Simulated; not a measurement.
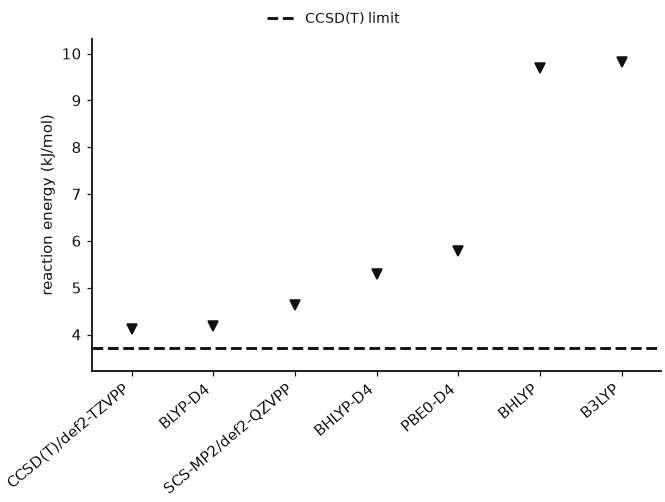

Electronic reaction energy of CH₅ClGeS ([CH3][GeH]([SH])[Cl]) + CH₄S (CS) → C₂H₇ClGeS (C[S][GeH]([CH3])[Cl]) + H₂S (S) (SMILES in brackets) at several levels (functionals in def2-TZVPP unless a basis is named), isolated molecules at PBE0-D4 triple-zeta geometries, minima by their frequencies, no zero-point or thermal terms. The line is frozen-core CCSD(T) at the basis limit (MP2 extrapolated from triple and quadruple zeta, plus CCSD(T) less MP2 in a smaller set). No dispersion term is added to BHLYP and B3LYP. The distance of CCSD(T)/def2-TZVPP and SCS-MP2/def2-QZVPP to the limit includes basis error.

Question: What do zero-point energy and temperature add?

Answer: Zero-point change −3.7 kJ/mol; at 298.15 K and 1 bar the CCSD(T) limit plus thermal terms gives an enthalpy of reaction of 2.4 and a free energy of 3.5 kJ/mol (harmonic PBE0-D4 modes, ideal gas).

Question: What range do the values span, the line included?

Answer: From 3.7 kJ/mol (CCSD(T) limit) to 9.8 kJ/mol (B3LYP).

Known limits of this run: no scalar relativity up to krypton; outer-core shells are correlated without core-valence functions, which makes the correlated values less sure; one conformer of each flexible molecule.
